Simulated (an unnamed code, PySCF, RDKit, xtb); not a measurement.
# Solving C3H5Cl3, step by step, part 2 of 2

Task: start from the formula C3H5Cl3, draw up candidate structures, narrow them down in stages, and characterise the one that lies lowest at 298.15 K.

xtb, the unnamed code and PySCF; isolated molecules. Earlier steps stand in the parts before.

## Step 12: Putting it together

Energies in kcal/mol from c102a; G adds the thermal terms to the CCSD(T)/def2-SVP + MP2/def2-TZVPP - MP2/def2-SVP energy. The columns left of the relaxed level are at the tight-binding geometries.

```csv
label,SMILES,spin,GFN2-xTB,HF/STO-3G,r2SCAN-D4/def2-SVP,BLYP-D3(BJ)/def2-SVP,HF/def2-SVP,MP2/def2-SVP,CCSD(T)/def2-SVP + MP2/def2-TZVPP - MP2/def2-SVP,G,share at equilibrium,T1
c102a,ClCC(Cl)CCl,singlet,0.0,0.0,0.0,0.0,0.0,0.0,0.0,0.0,47.3 %,0.009
c552a,CC(Cl)(Cl)CCl,singlet,-4.1,2.6,-0.7,-0.2,3.3,-1.4,0.5,0.1,42.7 %,0.009
c341a,C[C@H](Cl)C(Cl)Cl,singlet,-1.6,3.6,0.6,0.5,3.9,0.3,1.6,1.2,5.9 %,0.009
c979a,ClCCC(Cl)Cl,singlet,-1.0,1.2,1.2,0.9,2.5,1.4,1.6,1.4,4.2 %,0.009
```

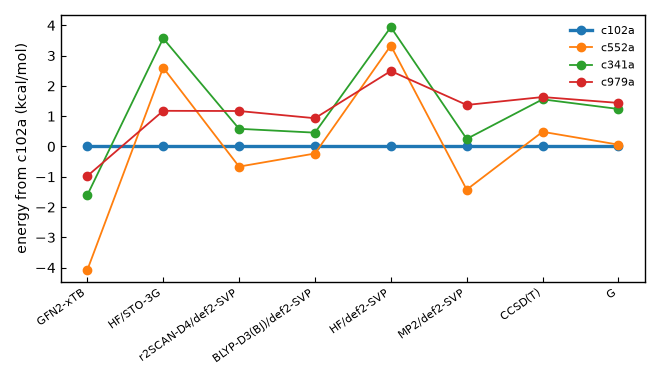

The finalists at each level, measured from c102a.

Lowest found: c102a, `ClCC(Cl)CCl`, a singlet of point group C1. Bond lengths: C1–C2 1.529 Å, C2–C3 1.528 Å, C1–Cl4 1.829 Å, C2–Cl5 1.837 Å, C3–Cl6 1.820 Å, C1–H7 1.104 Å, C1–H8 1.103 Å, C2–H9 1.108 Å, C3–H10 1.105 Å, C3–H11 1.104 Å. Some angles: C1–C2–C3 115.4°, C1–C2–Cl5 107.0°, C3–C2–Cl5 110.8°, C2–C1–Cl4 110.2°, C2–C3–Cl6 113.2°, C1–C2–H9 109.8°, C3–C2–H9 107.7°, Cl5–C2–H9 105.7°, C2–C1–H7 110.6°, C2–C1–H8 110.7°.

```xyz
11

C     0.9510    0.9475    0.2797
C     0.8610   -0.4216    0.9553
C    -0.0496   -1.4349    0.2643
Cl   -0.6853    1.7641    0.2839
Cl    2.5747   -1.0695    1.0896
Cl    0.3972   -1.7305   -1.4747
H     1.2685    0.8409   -0.7720
H     1.6483    1.6056    0.8248
H     0.5031   -0.3032    1.9968
H    -1.0845   -1.0464    0.2695
H    -0.0093   -2.4078    0.7841
```

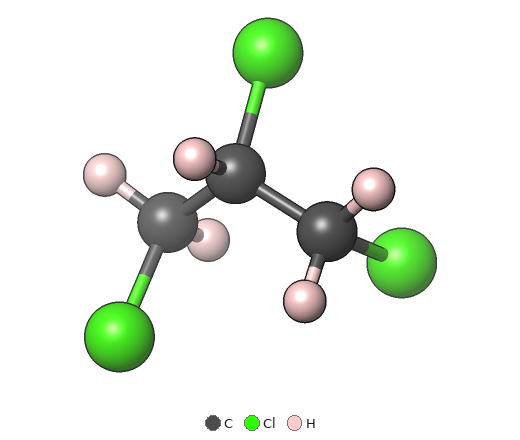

The lowest structure found, seen from a chosen angle (carbon dark grey, chlorine green, hydrogen pink).

## Step 13: Density, orbitals and dipole (PBE0/def2-SVPD)

File input.yaml:

```yaml
basis:
  gaussian:
    orbitals: def2-SVPD
crystal:
  periodic: [false, false, false]
  atoms:
    - {symbol: C, position_ang: [0.950954, 0.947533, 0.279679]}
    - {symbol: C, position_ang: [0.861017, -0.421629, 0.955266]}
    - {symbol: C, position_ang: [-0.049585, -1.434944, 0.264297]}
    - {symbol: Cl, position_ang: [-0.685306, 1.764056, 0.283887]}
    - {symbol: Cl, position_ang: [2.574721, -1.069496, 1.089649]}
    - {symbol: Cl, position_ang: [0.397205, -1.730533, -1.474666]}
    - {symbol: H, position_ang: [1.268499, 0.840894, -0.772028]}
    - {symbol: H, position_ang: [1.648271, 1.605558, 0.824802]}
    - {symbol: H, position_ang: [0.503088, -0.303196, 1.996776]}
    - {symbol: H, position_ang: [-1.084513, -1.046368, 0.269540]}
    - {symbol: H, position_ang: [-0.009254, -2.407831, 0.784108]}
output: {forces: true, orbitals: {seedname: orbitals}}
hamiltonian:
  xc: {name: PBE0}
```

Started as:

```console
$ dft run input.yaml --threads 2 --pin off --max-ram 4350MiB --events-out events.jsonl --progress --plain --runs-dir runs
```

Output, shortened:

```text
Warning: RAYON_NUM_THREADS=2 ignored (pool sized by the plan → 2); use --threads N
Functional definition: PBE0
  name "PBE0"
[...]
1736 factors; integrals over basis functions are off by at most 1.2e-3 eV
[...]
mean field -40731.33489389 eV, -1496.8489486602 hartree, gradient 3.9e-5 eV, S^2 0.000000; 0 other end points of the search recorded, 0 dependent functions left out
[...]
Atom 6 at     1.268499     0.840894    -0.772028 Å, force    -0.126282     0.071689     0.237442 eV/Å
Atom 7 at     1.648271     1.605558     0.824802 Å, force    -0.225275    -0.142686    -0.127559 eV/Å
Atom 8 at     0.503088    -0.303196     1.996776 Å, force     0.117157    -0.070742    -0.253806 eV/Å
Atom 9 at    -1.084513    -1.046368     0.269540 Å, force     0.252383    -0.098548    -0.039036 eV/Å
Atom 10 at    -0.009254    -2.407831     0.784108 Å, force     0.005732     0.242388    -0.182837 eV/Å
Dipole moment:    -0.101753     0.017155     0.317276 e Å
```

Wall time 14 s (2 threads of Intel Xeon at 2.50GHz (Skylake/Cascade Lake), shared host); peak memory 0.6 GiB.

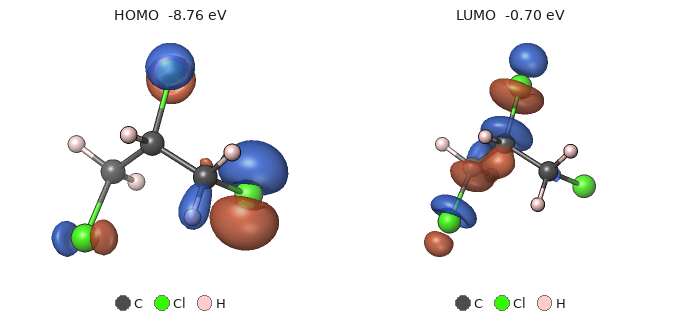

Frontier orbitals of this run, surfaces at ±0.2 Å^-3/2.

## Step 14: Frequencies after a tight-binding relaxation (GFN2-xTB)

File start.xyz:

```xyz
11
c102a
C      0.950954     0.947533     0.279679
C      0.861017    -0.421629     0.955266
C     -0.049585    -1.434944     0.264297
Cl    -0.685306     1.764056     0.283887
Cl     2.574721    -1.069496     1.089649
Cl     0.397205    -1.730533    -1.474666
H      1.268499     0.840894    -0.772028
H      1.648271     1.605558     0.824802
H      0.503088    -0.303196     1.996776
H     -1.084513    -1.046368     0.269540
H     -0.009254    -2.407831     0.784108
```

Started as:

```console
$ xtb start.xyz --gfn 2 --ohess tight
```

Output, shortened:

```text
[...]
         ::                     SUMMARY                     ::
         :::::::::::::::::::::::::::::::::::::::::::::::::::::
         :: total energy             -22.622339530957 Eh    ::
         :: gradient norm              0.000085529558 Eh/a0 ::
         :: HOMO-LUMO gap              5.989979072121 eV    ::
         ::.................................................::
         :: SCC energy               -22.745628513423 Eh    ::
         :: -> isotropic ES            0.014740687462 Eh    ::
         :: -> anisotropic ES          0.000898984081 Eh    ::
         :: -> anisotropic XC          0.007351994347 Eh    ::
         :: -> dispersion             -0.009287926101 Eh    ::
         :: repulsion energy           0.123288982467 Eh    ::
         :: add. restraining           0.000000000000 Eh    ::
         :: total charge              -0.000000000000 e     ::
         :::::::::::::::::::::::::::::::::::::::::::::::::::::
[...]
          | TOTAL ENERGY              -22.622339530975 Eh   |
          | TOTAL ENTHALPY            -22.539999694571 Eh   |
          | TOTAL FREE ENERGY         -22.581516831737 Eh   |
          | GRADIENT NORM               0.000085226429 Eh/α |
[...]
```

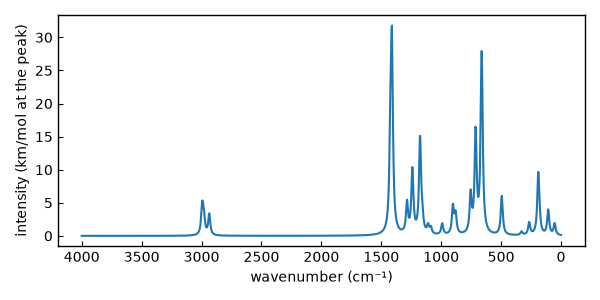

Harmonic infrared spectrum, unscaled, lines broadened by 10 cm⁻¹.

## Step 15: Electronic excitations (TD-CAM-B3LYP/def2-SVPD)

An in-house driver calls PySCF's response routines at TD-CAM-B3LYP/def2-SVPD; it has no typed input.

Output:

```text
coarse grid: 11232 points
cycle   1  E = -1497.1792730927  dE =  4.486e-01  |g| = 4.563e-01  |ddm| = 4.018e+00
cycle   2  E = -1497.1572188632  dE =  2.205e-02  |g| = 5.829e-01  |ddm| = 1.842e+00
cycle   3  E = -1497.2447322344  dE = -8.751e-02  |g| = 3.188e-02  |ddm| = 9.236e-01
cycle   4  E = -1497.2450374907  dE = -3.053e-04  |g| = 1.679e-02  |ddm| = 1.096e-01
cycle   5  E = -1497.2451154342  dE = -7.794e-05  |g| = 3.549e-03  |ddm| = 3.493e-02
cycle   6  E = -1497.2451192101  dE = -3.776e-06  |g| = 1.349e-03  |ddm| = 9.757e-03
final grid: 95728 points
cycle   7  E = -1497.4089756808  dE = -2.012e-05  |g| = 2.823e-03  |ddm| = 4.416e-02
cycle   8  E = -1497.4089752517  dE =  4.292e-07  |g| = 3.170e-03  |ddm| = 8.395e-03
cycle   9  E = -1497.4089777501  dE = -2.498e-06  |g| = 2.777e-04  |ddm| = 4.677e-03
cycle  10  E = -1497.4089777723  dE = -2.219e-08  |g| = 1.042e-04  |ddm| = 7.381e-04
cycle  11  E = -1497.4089777757  dE = -3.395e-09  |g| = 2.213e-05  |ddm| = 2.281e-04
cycle  12  E = -1497.4089777759  dE = -1.519e-10  |g| = 8.039e-06  |ddm| = 4.868e-05
converged SCF energy = -1497.4089777759

Static polarisability (au): isotropic 80.430, principal 68.775 79.310 93.207

Singlet excitations
state   eV       nm        f      main configurations
  1   6.8576    180.8   0.00564   H->L 0.44, H-3->L 0.30
  2   6.9175    179.2   0.00678   H-1->L 0.51, H-3->L 0.12, H-4->L 0.11
  3   7.0181    176.7   0.00183   H-2->L 0.55, H-2->L+1 0.13
  4   7.0772    175.2   0.00032   H->L+1 0.32, H-3->L 0.17, H-1->L+1 0.08
  5   7.2222    171.7   0.00593   H-1->L+1 0.26, H-4->L 0.20, H-5->L 0.12
  6   7.2561    170.9   0.00099   H-5->L 0.48, H-4->L+1 0.16
  7   8.1133    152.8   0.01056   H->L 0.32, H-3->L 0.18, H-1->L 0.13
  8   8.2087    151.0   0.00375   H-4->L 0.42, H-1->L 0.15

Triplet excitations (Tamm-Dancoff, eV): 6.1785 6.2139 6.3264
```

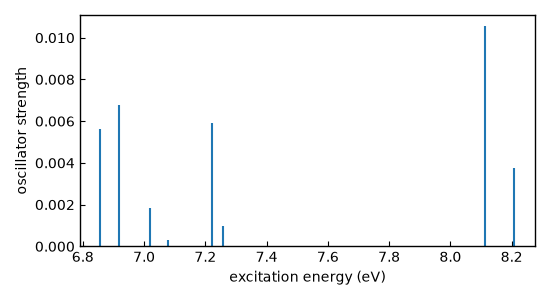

Vertical excitations as sticks.

The roots found:

| excited state | energy (eV) | strength |
| --- | --- | --- |
| 1 | 6.858 | 0.0056 |
| 2 | 6.918 | 0.0068 |
| 3 | 7.018 | 0.0018 |
| 4 | 7.077 | 0.0003 |
| 5 | 7.222 | 0.0059 |
| 6 | 7.256 | 0.0010 |
| 7 | 8.113 | 0.0106 |
| 8 | 8.209 | 0.0037 |

## Step 16: NMR shieldings (GIAO PBE0/pcSseg-1)

An in-house driver calls PySCF's response routines at GIAO PBE0/pcSseg-1; it has no typed input.

Output:

```text
coarse grid: 11232 points
cycle   1  E = -1497.1935269784  dE =  3.898e-01  |g| = 3.519e-01  |ddm| = 2.894e+00
cycle   2  E = -1497.1605108011  dE =  3.302e-02  |g| = 5.239e-01  |ddm| = 1.033e+00
cycle   3  E = -1497.2296281214  dE = -6.912e-02  |g| = 4.881e-02  |ddm| = 5.938e-01
cycle   4  E = -1497.2301657465  dE = -5.376e-04  |g| = 1.995e-02  |ddm| = 6.915e-02
cycle   5  E = -1497.2302518011  dE = -8.605e-05  |g| = 2.694e-03  |ddm| = 2.095e-02
cycle   6  E = -1497.2302530043  dE = -1.203e-06  |g| = 1.358e-03  |ddm| = 3.884e-03
final grid: 95728 points
cycle   7  E = -1497.2638396140  dE = -3.403e-05  |g| = 6.735e-03  |ddm| = 1.997e-02
cycle   8  E = -1497.2638337770  dE =  5.837e-06  |g| = 7.596e-03  |ddm| = 1.153e-02
cycle   9  E = -1497.2638475782  dE = -1.380e-05  |g| = 1.784e-03  |ddm| = 7.969e-03
cycle  10  E = -1497.2638482808  dE = -7.026e-07  |g| = 1.608e-04  |ddm| = 2.040e-03
cycle  11  E = -1497.2638482871  dE = -6.282e-09  |g| = 3.486e-05  |ddm| = 2.204e-04
cycle  12  E = -1497.2638482874  dE = -2.651e-10  |g| = 1.215e-05  |ddm| = 4.113e-05
converged SCF energy = -1497.2638482874

GIAO shielding tensors (ppm)
atom      isotropic    diamagn.    paramagn.     s11        s22        s33       span
  0 C      130.390     245.739    -115.349     95.797    124.329    171.046     75.249
  1 C      113.271     245.189    -131.918     84.478    108.083    147.252     62.774
  2 C      126.929     245.547    -118.618     96.211    130.219    154.357     58.146
  3 Cl     822.531    1146.455    -323.924    635.228    747.867   1084.498    449.269
  4 Cl     742.804    1145.110    -402.307    500.308    658.776   1069.327    569.019
  5 Cl     880.761    1145.628    -264.867    744.247    805.592   1092.444    348.197
  6 H       27.116      27.507      -0.391     23.391     27.544     30.413      7.022
  7 H       27.570      27.862      -0.292     20.605     29.143     32.962     12.356
  8 H       27.198      28.407      -1.209     22.692     27.345     31.556      8.864
  9 H       26.849      27.977      -1.129     22.180     26.402     31.963      9.783
 10 H       27.396      27.519      -0.123     21.712     26.548     33.929     12.217
```

Isotropic shieldings, averaged over atoms that the bond graph makes equivalent (absolute, not shifts):

```csv
atoms,shielding (ppm)
"C1, C3",128.7
C2,113.3
"Cl4, Cl6",851.6
Cl5,742.8
"H7, H8, H10, H11",27.23
H9,27.20
```

## Step 17: The cation at the same geometry (PBE0/def2-SVPD)

input.yaml, as its differences from that of step 13:

```diff
@@ -1,4 +1 @@
-basis:
-  gaussian:
-    orbitals: def2-SVPD
 crystal:
@@ -17,3 +14,9 @@
     - {symbol: H, position_ang: [-0.009254, -2.407831, 0.784108]}
-output: {forces: true, orbitals: {seedname: orbitals}}
+basis:
+  gaussian:
+    orbitals: def2-SVPD
+total_charge: 1
+magnetization:
+  spin_polarized: true
+  initial_magnetization: 1
 hamiltonian:
```

Started as:

```console
$ dft run input.yaml --threads 2 --pin off --max-ram 4350MiB --events-out events.jsonl --progress --plain --runs-dir runs
```

Output, shortened:

```text
Warning: RAYON_NUM_THREADS=2 ignored (pool sized by the plan → 2); use --threads N
[... 2 set-up lines as earlier in the session ...]
[...]
1685 factors; their error is unknown
[...]
mean field -40720.67562424 eV, -1496.4572277254 hartree, gradient 9.0e-7 eV, S^2 0.753031; 8 other end points of the search recorded, 0 dependent functions left out
reference -40720.67567171 eV, -1496.4572294701 hartree; 37, 36 occupied and 144, 145 virtual orbitals, 1685 factors
Total energy: -40720.67567171 eV, -1496.4572294701 hartree
```

Wall time 2 min (2 threads of Intel Xeon at 2.50GHz (Skylake/Cascade Lake), shared host); peak memory 1.2 GiB.

Difference from the parent: 10.66 eV.

## Step 18: The anion at the same geometry (PBE0/def2-SVPD)

input.yaml, as its differences from that of step 17:

```diff
@@ -17,3 +17,3 @@
     orbitals: def2-SVPD
-total_charge: 1
+total_charge: -1
 magnetization:
@@ -23 +23,3 @@
   xc: {name: PBE0}
+scf:
+  lower_state_search: "off"
```

Started as:

```console
$ dft run input.yaml --threads 2 --pin off --max-ram 4350MiB --events-out events.jsonl --progress --plain --runs-dir runs
```

Output, shortened:

```text
Warning: RAYON_NUM_THREADS=2 ignored (pool sized by the plan → 2); use --threads N
[... 2 set-up lines as earlier in the session ...]
[...]
1685 factors; their error is unknown
[...]
mean field -40730.50778112 eV, -1496.8185528264 hartree, gradient 6.8e-6 eV, S^2 0.751542; 0 other end points of the search recorded, 0 dependent functions left out
reference -40730.50781903 eV, -1496.8185542197 hartree; 38, 37 occupied and 143, 144 virtual orbitals, 1685 factors
Total energy: -40730.50781903 eV, -1496.8185542197 hartree
Checks for a lower state left out: stability, starts, cluster_reference, orbital_swaps, neighbouring_geometries, increment
```

Run time: 17 s. Hardware: 2 threads of Intel Xeon at 2.50GHz (Skylake/Cascade Lake), shared host; peak memory 0.75 GiB.

Parent less the species with the added electron: -0.83 eV. The extra electron isn't bound at this geometry, so the number measures the basis, not the molecule.

## Step 19: The triplet at the same geometry (PBE0/def2-SVPD)

input.yaml, as its differences from that of step 18:

```diff
@@ -17,9 +17,6 @@
     orbitals: def2-SVPD
-total_charge: -1
 magnetization:
   spin_polarized: true
-  initial_magnetization: 1
+  initial_magnetization: 2
 hamiltonian:
-  xc: {name: PBE0}
-scf:
-  lower_state_search: "off"
+  xc: pbe0
```

Started as:

```console
$ dft run input.yaml --threads 2 --pin off --max-ram 4350MiB --events-out events.jsonl --progress --plain --runs-dir runs
```

Output, shortened:

```text
Warning: RAYON_NUM_THREADS=2 ignored (pool sized by the plan → 2); use --threads N
[... 2 set-up lines as earlier in the session ...]
[...]
1685 factors; their error is unknown
[...]
mean field -40725.12953108 eV, -1496.6209057828 hartree, gradient 2.8e-6 eV, S^2 2.005603; 9 other end points of the search recorded, 0 dependent functions left out
reference -40725.12957333 eV, -1496.6209073355 hartree; 38, 36 occupied and 143, 145 virtual orbitals, 1685 factors
Total energy: -40725.12957333 eV, -1496.6209073355 hartree
```

Run time: 1.8 min. Hardware: 2 threads of Intel Xeon at 2.50GHz (Skylake/Cascade Lake), shared host; peak memory 1.2 GiB.

It lies 6.21 eV above the singlet.

## Step 20: Results

What follows sums up all 2 parts.

| quantity | value |
| --- | --- |
| lowest structure found | ClCC(Cl)CCl, singlet, C1 |
| next finalist | CC(Cl)(Cl)CCl, singlet, 0.1 kcal/mol higher in G |
| share at equilibrium, among the finalists | 47.3 % |
| funnel | 24 starts, 24 minima at GFN2-xTB, 13 screening runs, 6 relaxed, 4 ranked |
| harmonic wavenumbers, lowest and highest (BLYP-D3(BJ)/def2-SVP) | 67 and 3104 cm⁻¹ |
| rotational constants, same geometry | 0.06427, 0.04135, 0.02799 cm⁻¹ |
| dipole moment (PBE0/def2-SVPD) | 1.60 D |
| HOMO energy (PBE0/def2-SVPD) | -8.76 eV |
| LUMO energy (PBE0/def2-SVPD) | -0.70 eV |
| HOMO–LUMO gap (PBE0/def2-SVPD) | 8.06 eV |
| lowest excitation (TD-CAM-B3LYP/def2-SVPD) | 6.86 eV (f = 0.006) |
| strongest of the states computed, same level | 8.11 eV (f = 0.011) |
| lowest triplet excitation, same level, Tamm-Dancoff | 6.18 eV |
| vertical ionisation energy | 10.66 eV |
| vertical electron affinity | -0.83 eV (unbound: the value depends on the basis) |
| vertical triplet less singlet | +6.21 eV |

`ClCC(Cl)CCl` comes out lowest. Its margin of 0.1 kcal/mol is inside the likely error of CCSD(T)/def2-SVP + MP2/def2-TZVPP - MP2/def2-SVP with harmonic terms (about 1.5 kcal/mol), so the order of the first two is not settled. HF/STO-3G and HF/def2-SVP already put its bonding pattern lowest among the structures in one piece; GFN2-xTB, r2SCAN-D4/def2-SVP, BLYP-D3(BJ)/def2-SVP and MP2/def2-SVP favour the singlet CC(Cl)(Cl)CCl. 5 minima inside the window were never screened. Lowest found is not proven lowest: the search is finite, and each finalist counts with one conformer. Patterns outside the rules of the enumeration were met only by chance.
